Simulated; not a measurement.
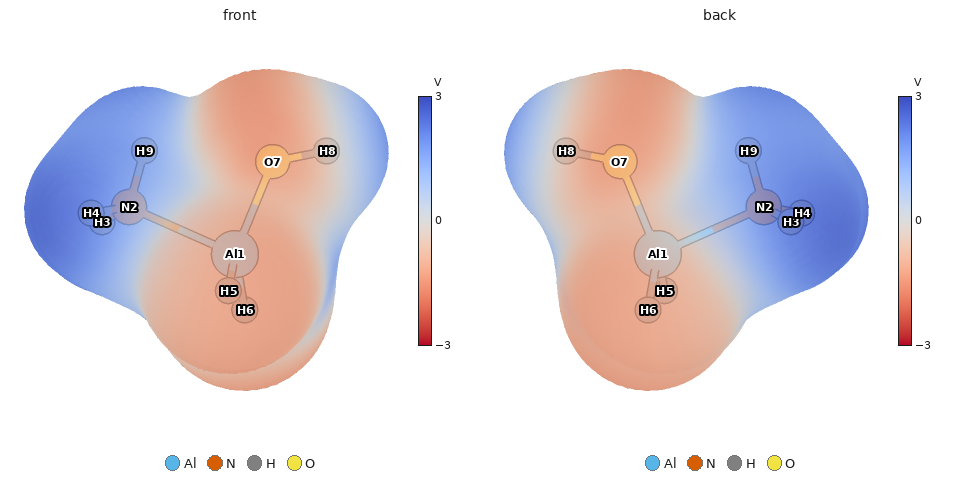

Figure 1: AlH6NO. The molecular electrostatic potential painted on the density surface at 0.002 e/bohr³, seen from the front and from behind; the colour scale runs from red (negative) to blue (positive).

The calculation used RKS PBE-D4/def2-SVP.

```yaml
atoms:
  - { symbol: Al, position_ang: [-0.1756, 0.4613, 0.0983] }
  - { symbol: N, position_ang: [-0.0092, 0.1018, 2.1249] }
  - { symbol: H, position_ang: [-0.7093, -0.5360, 2.5260] }
  - { symbol: H, position_ang: [0.9198, -0.1874, 2.4582] }
  - { symbol: H, position_ang: [1.3162, 0.1581, -0.4441] }
  - { symbol: H, position_ang: [-1.3848, -0.5086, -0.3565] }
  - { symbol: O, position_ang: [-0.5732, 2.1351, 0.5019] }
  - { symbol: H, position_ang: [-0.8096, 2.7970, -0.1647] }
  - { symbol: H, position_ang: [-0.2007, 1.0553, 2.4759] }
```

> Which sites attract a positive test charge, and which a negative one?

A positive charge is drawn to the negative regions and a negative charge to the positive ones. The most negative region (about −1.4 V) lies over O7, the most positive (about +2.5 V) over H3 and H4. O7 is a likely acceptor of a hydrogen bond.

Run time: the PBE-D4/def2-SVP relaxation behind this (9 atoms in its input) needed 60 s of wall time on one thread of Arm Neoverse V1, with a peak memory of 0.14 GiB. Command: `dft run input.yaml --threads 1 --pin off --max-ram 2048MiB --backend cpu --events-out ev --progress --plain --runs-dir out`. The host was shared, so the time is rough. The program was a development build.
